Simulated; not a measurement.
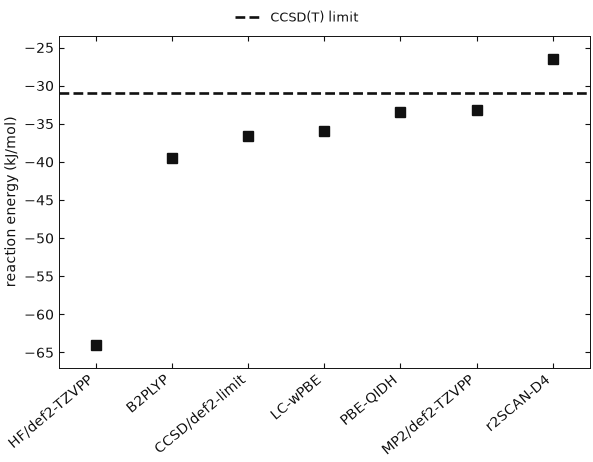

Electronic reaction energy of BSi₂H₇S ([SiH3]BS[SiH3]) + H₂ ([H][H]) → BSiH₅S (BS[SiH3]) + SiH₄ ([SiH4]) (SMILES in brackets) at several levels (functionals in def2-TZVPP unless a basis is named), isolated molecules at PBE0-D4 triple-zeta geometries, minima by their frequencies, no zero-point or thermal terms. The line is frozen-core CCSD(T) at the basis limit (MP2 extrapolated from triple and quadruple zeta, plus CCSD(T) less MP2 in a smaller set). B2PLYP and PBE-QIDH hold a correlation term that converges slowly with the basis, so part of the distance to the limit is basis error. No dispersion term is added to B2PLYP, LC-wPBE and PBE-QIDH. The distance of MP2/def2-TZVPP to the limit includes basis error.

Which level comes closest to the line (CCSD(T) limit), and which misses most?

Answer. Closest MP2/def2-TZVPP (−33.3 kJ/mol), against −30.9 kJ/mol; farthest HF/def2-TZVPP (−64.1 kJ/mol).

Give the values.

Answer.
| level | kJ/mol | less CCSD(T) limit |
| --- | --- | --- |
| HF/def2-TZVPP | −64.1 | −33.1 |
| B2PLYP | −39.4 | −8.5 |
| CCSD/def2-limit | −36.6 | −5.6 |
| LC-wPBE | −35.9 | −5.0 |
| PBE-QIDH | −33.4 | −2.5 |
| MP2/def2-TZVPP | −33.3 | −2.3 |
| r2SCAN-D4 | −26.5 | 4.5 |
| CCSD(T) limit | −30.9 | 0.0 |

Known limits of this run: one conformer of each flexible molecule.
